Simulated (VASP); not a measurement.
# 1T-HfTe₂ monolayer: electron bands, by element

1T-HfTe₂ monolayer, with a = 3.955 Å in the plane. Calculated in VASP with the r²SCAN functional (a plane-wave cutoff of 350 eV and 9 × 9 × 1 k-points). The size of the dots shows how much of each state lies on each element, as shares of the weight projected on atoms.

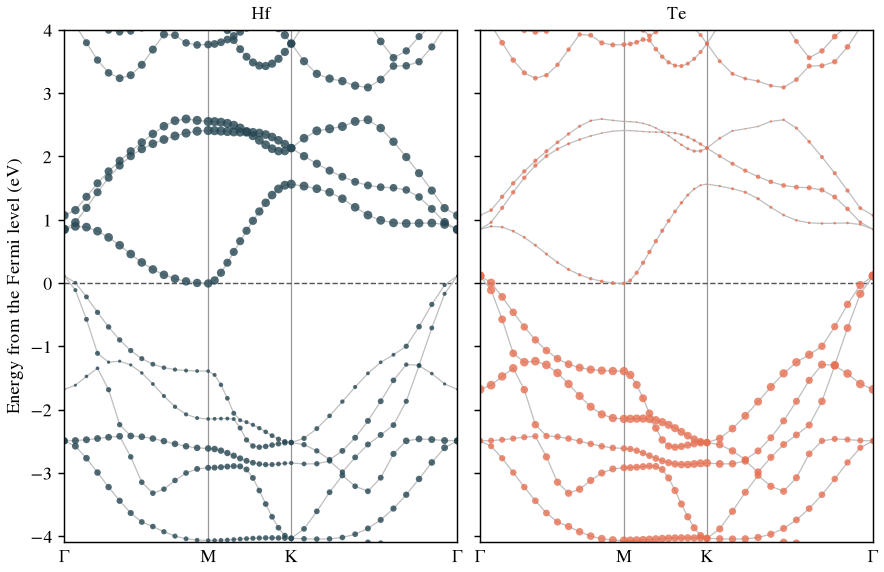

Within 0.3 eV of the Fermi level the states on these lines have 53 % of their weight on Te and 47 % on Hf. Spin–orbit coupling is left out.

Run time: 40 s on 4 MPI ranks of Intel Xeon 6975P-C (Granite Rapids), shared host (VASP, SCF and bands, r2SCAN+rVV10, HfTe2, 3 atoms, k-mesh 9×9×1, cutoff 350 eV).
